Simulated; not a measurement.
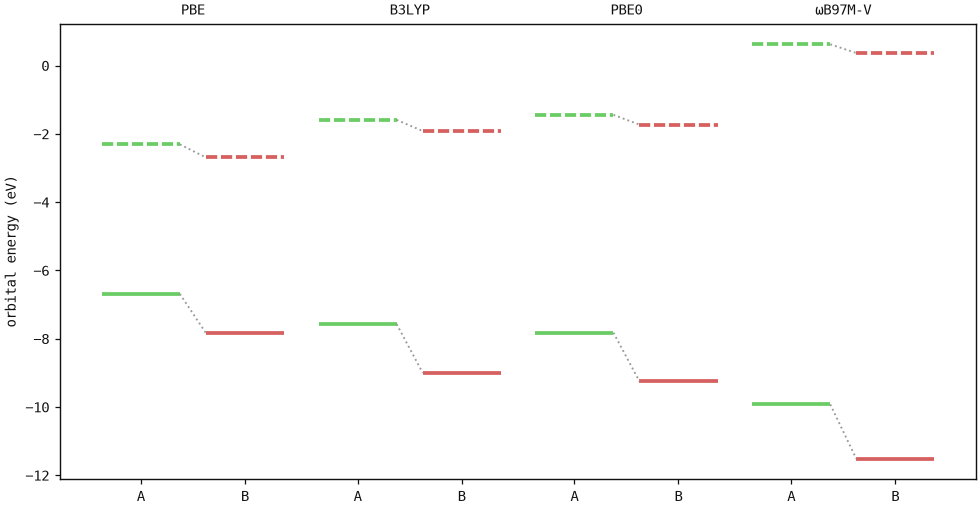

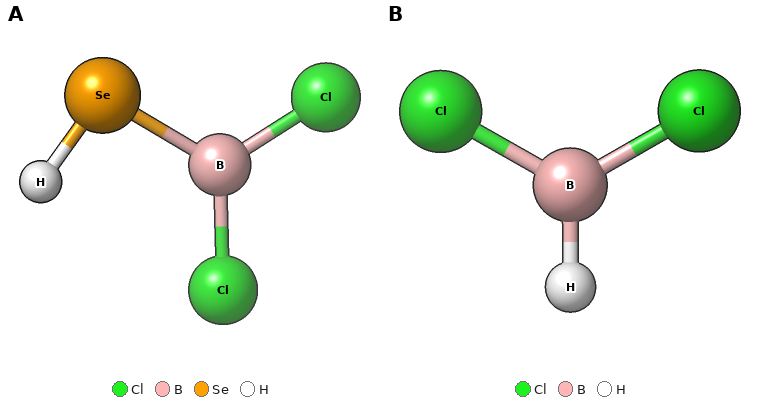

One change: A, BHSeCl₂ (SMILES ClB(Cl)[SeH]), becomes B, BHCl₂ (SMILES ClBCl). SeH on B is replaced by H. HOMO (solid) and LUMO (dashed) computed in def2-TZVPP at PBE0-D4/def2-TZVP geometries, both minima by their frequencies, gas phase. Empty levels above zero depend strongly on the basis.

### What does the change do to HOMO and LUMO?

PBE: the HOMO falls by 1.14 eV, the LUMO falls by 0.39 eV, and the separation goes from 4.38 to 5.14 eV. B3LYP: the HOMO falls by 1.43 eV, the LUMO falls by 0.32 eV, and the separation goes from 5.98 to 7.08 eV. PBE0: the HOMO falls by 1.43 eV, the LUMO falls by 0.29 eV, and the separation goes from 6.38 to 7.52 eV. ωB97M-V: the HOMO falls by 1.59 eV, the LUMO falls by 0.25 eV, and the separation goes from 10.55 to 11.88 eV.

### Do the functionals agree on the effect?

They agree on the direction for both levels; the HOMO shift lies between −1.59 and −1.14 eV and the LUMO shift between −0.39 and −0.25 eV, while the separations themselves differ by up to 6.7 eV between functionals.
